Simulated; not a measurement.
**Calibrating B2PLYP/def2-TZVPP on molecular compounds of Cd**

The vertical ionisation energy (cation less neutral) in eV of 8 molecular compounds of Cd: x at B2PLYP/def2-TZVPP, y at CCSD(T)/def2-TZVPP. Shapes, held fixed at every level: PBE0-D4/def2-TZVP. Flexible molecules stand in one conformer, not always the lowest. Programs: an electronic-structure code.

| molecule | x (eV) | y (eV) |
| --- | --- | --- |
| C2H7CdNO (SMILES C[N](C)[Cd][OH]) | 7.75 | 7.75 |
| C4H10Cd (SMILES [CH3][Cd][CH](C)C) | 8.07 | 8.18 |
| CH3CdClS (SMILES C[S][Cd][Cl]) | 9.02 | 9.02 |
| C3H9CdNO (SMILES CC(C)[O][Cd][NH2]) | 9.05 | 9.05 |
| C3H8CdO2 (SMILES CC(C)[O][Cd][OH]) | 9.31 | ? |
| Cd(SH)F | 9.97 | 9.93 |
| CdSi2H6O2 (SMILES [SiH3][O][Cd][O][SiH3]) | 10.50 | 10.64 |
| CdClF (SMILES [F][Cd][Cl]) | 11.71 | 11.63 |

Q: Fit y = c + s·x to the known rows and predict y for C3H8CdO2.

A: 
1. Means of the 7 rows: x = 9.4386, y = 9.457.
2. Σ(Δx)² = 11.619, Σ(Δx·Δy) = 11.414, so the slope is 11.414/11.619 = 0.98236.
3. Intercept: 9.457 − (0.98236) × 9.4386 = 0.185. The largest residual of the fit is 0.14.
4. C3H8CdO2: 0.185 + 0.98236 × 9.31 = 9.33 eV.

CCSD(T)/def2-TZVPP gives 9.31 eV, so the prediction is off by +0.02 eV, within the largest residual. Uncorrected, B2PLYP/def2-TZVPP misses C3H8CdO2 by 0.00 eV, and the other rows by 0.05 on average. The line makes this one worse. Left out in turn, the other rows are missed by 0.09 eV on average, worse than no correction. Cations run unrestricted. For atoms past krypton def2 sets carry core potentials with scalar relativity. Outer-core shells of Cd are correlated, in sets that cover them unevenly.

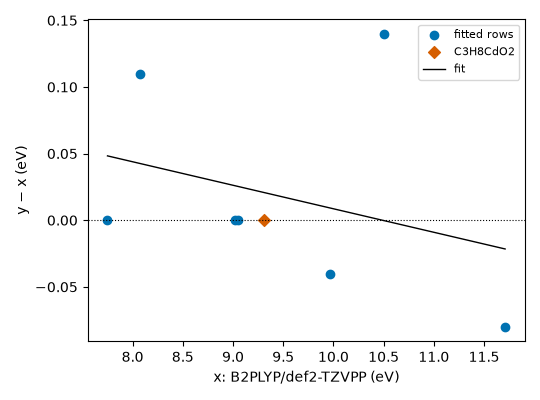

The correction y − x against x, with the fitted line and the withheld molecule.

Cost: 16 timed runs behind this (inputs of 3 to 15 atoms) took 1.9 s to 10 min of wall time each (median 8.5 s), on 2 to 4 threads of AMD EPYC 7R13 or Arm Neoverse V2 (where recorded), plus one NVIDIA H100 GPU for 9 of the runs. Launch command of the longest: `dft run in.yaml --threads 4 --pin off --events-out ev --progress --plain --max-ram 11315MiB`. Some hosts and some GPUs were shared with other jobs. The program was a development build.
